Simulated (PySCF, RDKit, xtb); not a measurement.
# CH4S2Si: a search for the lowest isomer

Task: start from the formula CH4S2Si, draw up candidate structures, narrow them down in stages, and characterise the one that lies lowest at 298.15 K.

The funnel: GFN2-xTB relaxations, single points with a density functional, relaxations at PBE0-D3(BJ)/def2-SVP, harmonic vibrations (at GFN2-xTB), and a last energy at a higher level. All values are calculated.

3 further runs of the same task are left out: 1 that didn't finish, 2 set aside as unsound or not needed.

## 1. Drawing up candidates

All bonding patterns within simple valence rules are listed by program: one Lewis structure each, at most two rings and one unusual centre or charged pair. O–O, O–halogen and N–halogen bonds and N–N–N chains are not drawn. That gives 79 candidates.

c006 S/C=[SiH]/S; c012 C[SiH]1SS1; c013 C=S(=[SiH2])=S; c048 S[Si]1=[SH]C1; c054 [SiH3]C1=[SH]S1; c058 C1=[SH]S[SiH2]1; c062 [SiH3]C#SS; c066 [SiH2]=[SH]C=S; c077 [SiH2]=CSS; c087 S=[S@@H]1=[SiH]C1; c097 C#[S@@H]1[SiH2]S1; c106 C=[SH]#[Si]S; c118 [SiH3][S@@]1=CS1; c131 C[Si]#[SH]=S; c132 C[SiH]=S=S; c136 S[Si@@H]1CS1; c180 C=[SiH][SH]=S; c185 [SiH3][SH]=C=S; c220 C#S[SiH2]S; c222 C=[S@@]1[SiH2]S1; c229 C=[SH][SiH]=S; c238 CS(#[SiH])=S; c260 [SiH3]C(=S)S; c262 C[SH]=[Si]=S; c264 C[S@@]1=[SiH]S1; c270 S=[S@@]1C[SiH2]1; c285 [SiH2]1[C@@H]2S[S@H]12; c291 [SiH2]1[C@H]2S[S@H]12; c293 S[S@@]1=C[SiH2]1; c308 S[Si@@H]1C=[SH]1; c309 [SiH2]=C=[SH]S; c316 C#SS[SiH3]; c338 [SiH3]C#[SH]=S; c368 S[SiH2]C#[SH]; c375 C=[SiH]SS; c398 S[S@@]1=[SiH]C1; c399 C[Si]1=[SH]S1; c424 C=[Si](S)S; c446 C1[SiH2]SS1; c451 [SiH3]C1SS1; and 39 more.

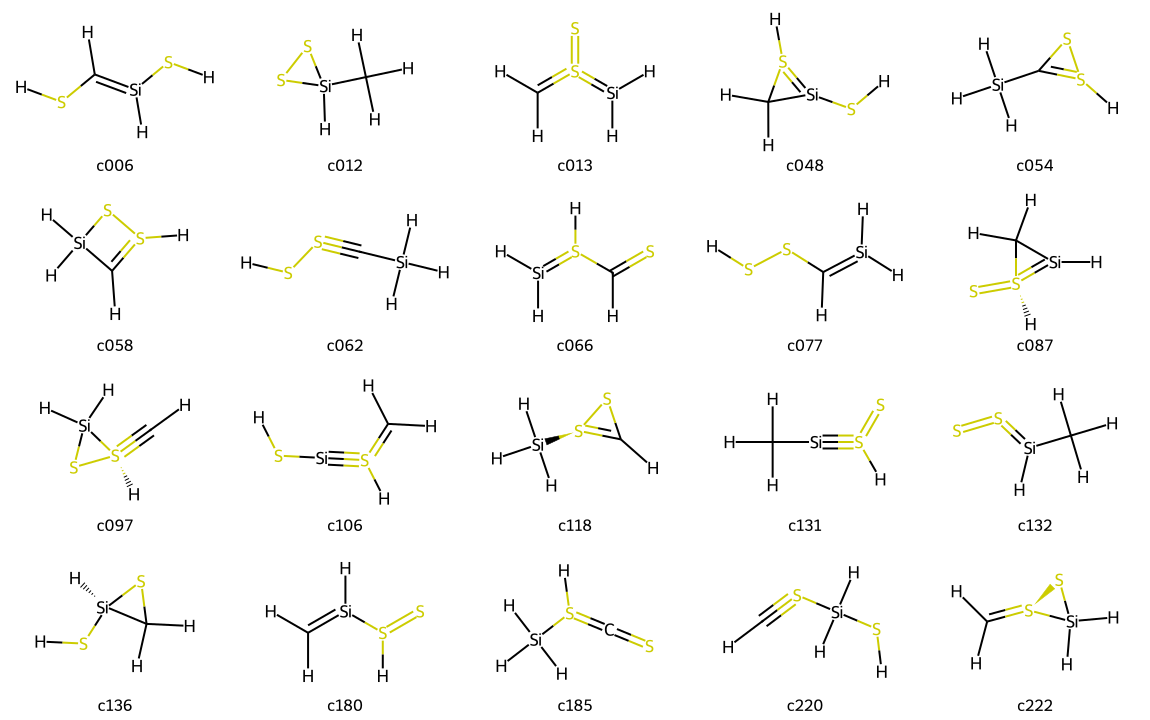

Structural formulas of the candidates (the first 20).

Candidates are built by distance geometry, with a force field where one applies, in up to four conformers (letters a to d). 5 starts with atoms placed at random are added, to find patterns that the rules miss.

## 2. Cheap relaxation of all starts

All 94 starts are relaxed the same way. One of them, c827a (enumerated, embedded by distance geometry and MMFF94), in full:

File start.xyz:

```xyz
8
c827a
C     -0.632873    -0.267767     1.022266
S     -2.407955    -2.276941     2.747485
S     -0.757598    -3.510627     2.966098
Si    -2.061782    -1.464314     0.873231
H      0.192542    -0.348226     0.405053
H     -0.722966     0.478494     1.850882
H     -3.304580    -3.229045     2.402328
H      0.183404    -2.591590     2.997709
```

The run is started by

```
$ xtb start.xyz --gfn 2 --opt
```

The program printed (excerpt; [...] marks lines left out):

```text
* xtb version 6.7.1
[...]
          :  # basis functions                  38          :
[...]
          :  # electrons                        24          :
[...]
          :  Hamiltonian                  GFN2-xTB          :
[...]
          :  net charge                          0          :
          :  unpaired electrons                  0          :
[...]
   *** convergence criteria satisfied after 21 iterations ***
[...]
   *** GEOMETRY OPTIMIZATION CONVERGED AFTER 83 ITERATIONS ***
[...]
   *** convergence criteria satisfied after 3 iterations ***
[...]
         ::                     SUMMARY                     ::
         :::::::::::::::::::::::::::::::::::::::::::::::::::::
         :: total energy             -12.381426044449 Eh    ::
         :: gradient norm              0.000892276952 Eh/a0 ::
         :: HOMO-LUMO gap              2.234704629666 eV    ::
         ::.................................................::
         :: SCC energy               -12.462604772555 Eh    ::
         :: -> isotropic ES            0.013820546190 Eh    ::
         :: -> anisotropic ES         -0.004514270926 Eh    ::
         :: -> anisotropic XC          0.002617895780 Eh    ::
         :: -> dispersion             -0.005856971986 Eh    ::
         :: repulsion energy           0.081178728105 Eh    ::
         :: add. restraining           0.000000000000 Eh    ::
         :: total charge               0.000000000000 e     ::
         :::::::::::::::::::::::::::::::::::::::::::::::::::::
[...]
        12        2.0000           -0.3527811              -9.5997 (HOMO)
        13                         -0.2706572              -7.3650 (LUMO)
[...]
          | TOTAL ENERGY              -12.381426044449 Eh   |
          | GRADIENT NORM               0.000892276952 Eh/α |
          | HOMO-LUMO GAP               2.234704629666 eV   |
           -------------------------------------------------
[...]
```

## 3. Distinct minima at GFN2-xTB

94 of the 94 relaxations converged; the search merged 16 into others by its test of bonds and energy. 78 distinct structures remain, the lowest 22 here:

| label | start | SMILES after | spin | energy (kcal/mol) | note |
| --- | --- | --- | --- | --- | --- |
| c724b | drawn | CS[SiH]=S | singlet | 0.0 |  |
| c766a | drawn | C[Si](=S)S | singlet | 3.0 |  |
| c505a | drawn | C1S[SiH2]S1 | singlet | 6.1 |  |
| c132a | drawn | C[SiH]1SS1 | singlet | 8.2 | bonds changed |
| c446a | drawn | C1[SiH2]SS1 | singlet | 16.9 |  |
| c229a | drawn | S=[SiH]CS | singlet | 21.3 | bonds changed |
| c547a | drawn | S=[SiH]CS | singlet | 22.5 |  |
| c118a | drawn | [SiH3]SC=S | singlet | 24.8 | bonds changed |
| c136a | drawn | S[Si@@H]1CS1 | singlet | 25.9 |  |
| c658a | drawn | [CH3][S][Si][SH] ‡ | singlet | 26.9 |  |
| c583a | drawn | [SiH3]SC=S | singlet | 31.1 |  |
| c451a | drawn | [SiH3]C1SS1 | singlet | 35.8 |  |
| c220a | drawn | C=[S+][SiH2][S-] | singlet | 37.3 | bonds changed |
| c222a | drawn | C=[S+][SiH2][S-] | singlet | 37.4 | bonds changed |
| c264a | drawn | [CH3][S]1[SiH][S]1 ‡ | singlet | 38.2 |  |
| c262a | drawn | [CH3][SH].[Si][S] ‡ | singlet | 38.6 | fell apart |
| c523a | drawn | [CH3][Si][S][SH] ‡ | singlet | 38.8 |  |
| c616a | drawn | [CH3][S][S][SiH] ‡ | singlet | 39.2 |  |
| c238a | drawn | [CH3][S]1[SiH][S]1 ‡ | singlet | 39.5 | bonds changed |
| c097a | drawn | S[C@@H]1[SiH2]S1 | singlet | 41.0 | bonds changed |
| c131a | drawn | [CH3][Si][S][SH] ‡ | singlet | 41.4 | bonds changed |
| c480a | drawn | S=C[SiH2]S | singlet | 42.4 |  |

‡ marks the bonded skeleton alone, with all bonds drawn single: no Lewis structure was assigned that passes a check against the bond lengths.

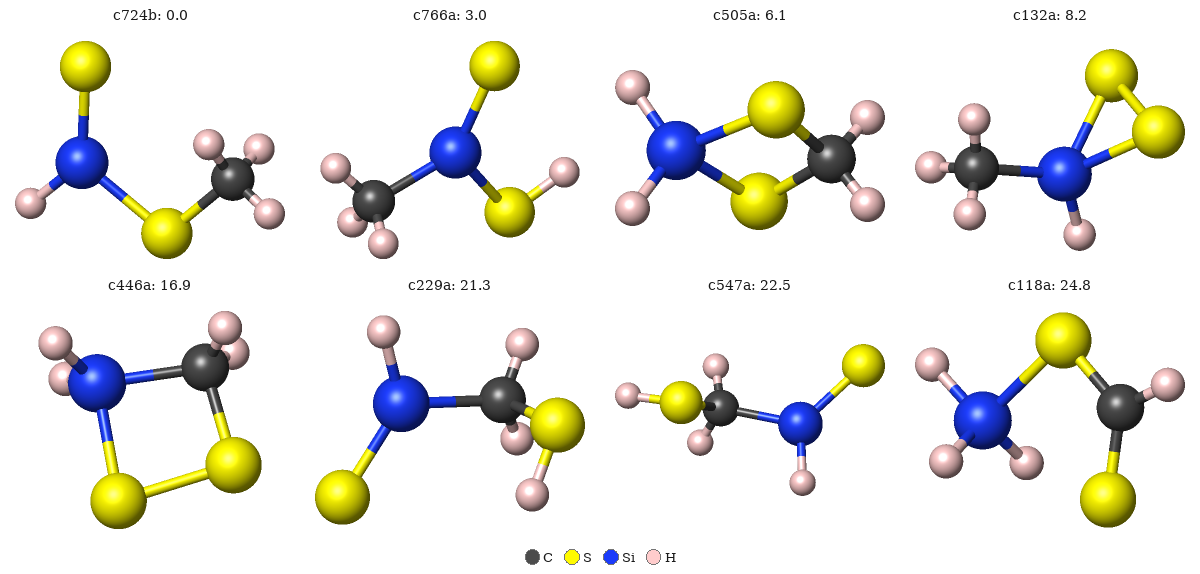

The 8 lowest minima that did not fall apart, with their GFN2-xTB energies in kcal/mol.

## 4. Second filter: single points

A choice of the minima (the low ones first, few conformers of a pattern, up to a cap) and the lowest that fell apart get a single point at r2SCAN-D4/def2-SVP on the tight-binding geometry, and one at HF/STO-3G for comparison. Some singlets are also tried as triplets at the same geometry (label ending in t). The first, c724b:

File run.py:

```python
from pyscf import gto, dft

mol = gto.Mole()
mol.atom = '''
C     -0.109029     0.561911     0.982799
S      1.413433     0.805377     0.020142
S      0.634069    -2.705977    -0.245479
Si     1.762809    -1.152987    -0.747553
H     -0.082720    -0.402489     1.480026
H     -0.962582     0.616615     0.313778
H     -0.153053     1.364949     1.711551
H      2.916294    -0.961130    -1.594067
'''
mol.spin = 0
mol.verbose = 3
mol.basis = 'def2-svp'
mol.max_memory = 3720
mol.charge = 0
mol.build()

calc0 = dft.RKS(mol, xc='r2scan')
calc0 = calc0.density_fit(auxbasis='def2-universal-jkfit')
calc0.conv_tol = 1e-09
calc0.disp = 'd4'
calc0.max_cycle = 100
calc0.grids.level = 3
calc0.kernel()
if not calc0.converged:
    calc0 = calc0.newton().run(calc0.mo_coeff, calc0.mo_occ)

etot = calc0.e_tot
print('E(%s) = %.9f' % ('R2SCAN', etot))
```

The run is started by

```
$ OMP_NUM_THREADS=2 python run.py
```

The program printed:

```text
converged SCF energy = -1125.96034849211
E(R2SCAN) = -1125.960348492
```

It took 10 s on 2 threads of Arm Neoverse V1, shared host; peak memory 0.42 GiB.

Relative energies in kcal/mol, each column from its lowest structure that stays in one piece:

```
 label               SMILES     spin  GFN2-xTB  HF/STO-3G  r2SCAN-D4/def2-SVP
 c766a           C[Si](=S)S  singlet       3.0       24.6                 0.0
 c724b            CS[SiH]=S  singlet       0.0       33.7                14.3
 c132a           C[SiH]1SS1  singlet       8.2       11.8                18.5
 c136a         S[Si@@H]1CS1  singlet      25.9       25.6                24.6
 c658a   [CH3][S][Si][SH] ‡  singlet      26.9       21.0                25.3
 c505a          C1S[SiH2]S1  singlet       6.1        0.0                27.4
 c229a            S=[SiH]CS  singlet      21.3       55.3                35.5
 c547a            S=[SiH]CS  singlet      22.5       54.4                39.6
 c446a          C1[SiH2]SS1  singlet      16.9        9.5                42.9
 c262a  [CH3][SH].[Si][S] ‡  singlet      38.6       63.4                43.3
 c118a           [SiH3]SC=S  singlet      24.8       45.5                45.2
c132at           C[SiH]1SS1  triplet         –          –                75.6
c766at           C[Si](=S)S  triplet         –          –                78.3
c724bt            CS[SiH]=S  triplet         –          –                86.8
```

‡ marks the bonded skeleton alone, with all bonds drawn single: no Lewis structure was assigned that passes a check against the bond lengths.

(Continued in part 2 of 4.)
